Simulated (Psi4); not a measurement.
## A ladder of methods for GeBrF (SMILES [F][Ge][Br])

GeBrF: 3 atoms, total charge 0, spin state singlet. SMILES: `[F][Ge][Br]`. Geometry: optimised at PBE0/def2-TZVP.

```xyz
3

F    -0.7821    1.2223   -0.2638
Ge   -0.6431   -0.5109   -0.4482
Br    1.3935   -0.8250    0.6623
```

Each level gives the dipole moment (D). The values are calculated.

```tsv
level	kind	program	value (D)	CPU time
PBE-D4/def2-TZVPP (density fitting)	GGA	Psi4	2.02	73 s
r2SCAN-D4/def2-TZVPP (density fitting)	meta-GGA	Psi4	2.04	2.4 min
B3LYP-D4/def2-TZVPP (density fitting)	global hybrid	Psi4	2.26	58 s
PBE0-D4/def2-TZVPP (density fitting)	global hybrid	Psi4	2.19	44 s
wB97M-V/def2-TZVPP (density fitting)	range-separated hybrid	Psi4	2.33	2.6 min
```

All-electron rows without a relativistic Hamiltonian named are non-relativistic. The values span 2.02 to 2.33 D. Magnitudes only. CPU times are rough (shared hosts): they show what a rung costs within a factor of a few.

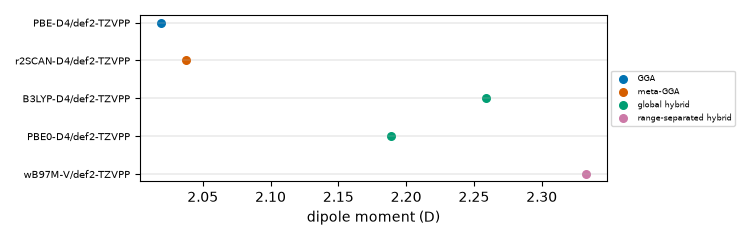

The values of the table, level by level.

Hardware used for the timed runs behind this: 2 threads of Intel Xeon at 2.5 GHz (Skylake/Cascade Lake). The machines were shared with other jobs.
